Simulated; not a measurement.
# Pair distribution of amorphous HgSe₀.₂₄S₀.₇₆

Amorphous HgSe₀.₂₄S₀.₇₆ at 7.67 g/cm³. 66 atoms were held at 2500 K as a melt, then quenched to 500 K at 10 K/ps, with the Stillinger–Weber potential of Zhou and co-workers (2013), and the energy was minimised. The density is an input, not a result. g(r) compares the number of pairs at each distance with that of a uniform spread of atoms; distances are smeared by 0.07 Å. Other pairs aren't drawn.

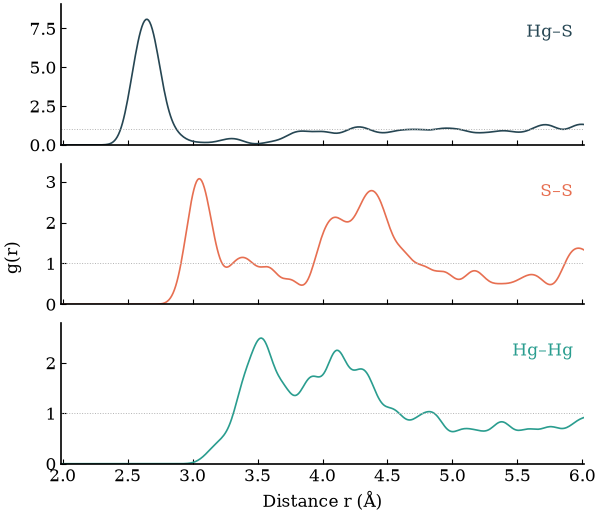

The Hg–S bonds average 2.71 Å, with a spread of 0.18 Å. Any cutoff between 3.38 and 3.59 Å counts the same neighbours: 2.94 for each Hg atom on average. Its Se neighbours aren't counted here. Beyond 6.0 Å, half the width of the box, the cell's own copies would show.

Unless a measurement is named, the values are calculated.

Cost of the run (SCF, LDA, Hg33Se8S25, 66 atoms, k-mesh 1×1×1, cutoff 420 eV): 23 s of wall time on 8 threads of Arm Neoverse V1, shared host.
